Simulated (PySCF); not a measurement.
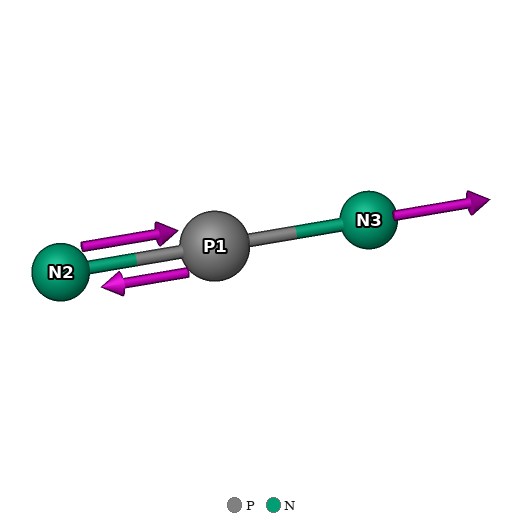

The arrows show one normal mode. The species has charge −1 and is a spin singlet. Harmonic vibrations computed with RKS-based PBE0, P def2-TZVPD, N def2-TZVPD; non-relativistic; density fitting (PySCF 2.14.0) at a stationary point of the same level.

> Describe the motion.

Mostly out-of-phase stretching of 2 N–P bonds.

> At what wavenumber does it lie?

1435 cm⁻¹, symmetry σu+ in D∞h, infrared intensity 95 km/mol; it is mode 4 of 4 counted from the lowest.

The PySCF run behind this (3 atoms in its input) took 10 s on 2 threads of Intel Xeon Platinum 8488C (Sapphire Rapids). The host was shared with other jobs, which can slow a run.
